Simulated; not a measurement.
# Relaxation around a Ga vacancy in GaAs

A Ga vacancy in GaAs, a crystal with space group F4̄3m: charge state +1, in a supercell of 35 atoms whose total spin moment was set to 2 μB. The atoms were relaxed with r²SCAN.

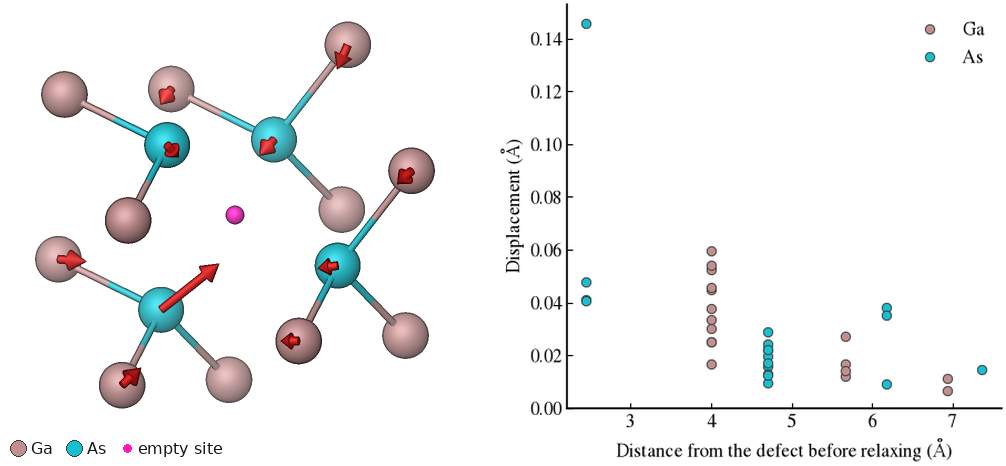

Left: the surroundings of the defect before relaxing, with arrows 10 times as long as the displacements. Right: how far each atom moves.

The nearest neighbours of the empty site are four As. Their distance from it shrinks from 2.45 to 2.39 Å on average. They don't all do so alike: afterwards they lie between 2.31 and 2.42 Å away. The largest displacement is 0.15 Å; beyond 4.0 Å, half the shortest distance between a defect and its periodic image, no atom moves by more than 0.04 Å.

Measured cost: 3.5 min on 4 threads of Arm Neoverse V2, shared host (relaxation of atoms, r2SCAN, spin-polarised, Ga17As18, 35 atoms, charge +1, k-mesh 1×1×1, cutoff 500 eV).
